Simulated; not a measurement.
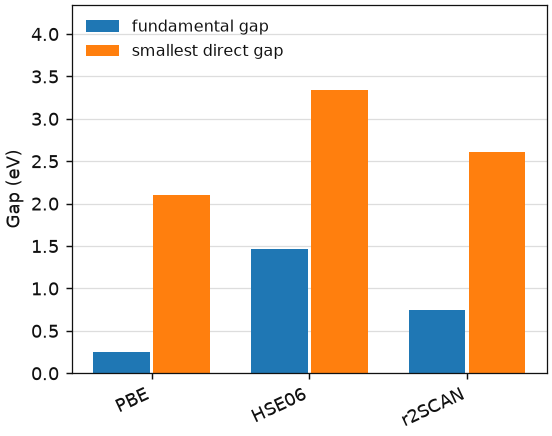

Gaps of GaN, space group R-3m (No. 166), 2 atoms in the cell, rocksalt type, shear (111) strain +4.2%, at several levels of theory on one cell (plane waves and PAW; edges over the mesh and the special points).

Question: How does the gap depend on the level, and does its kind change?

Answer: In rising order: PBE 0.25 eV, r2SCAN 0.75 eV and HSE06 1.47 eV. It is indirect at every level.

Time and hardware: 3 timed runs behind this (inputs of 2 atoms) took 0.65 to 26 s of wall time each, on 4 threads (processor not recorded). The program was a development build.
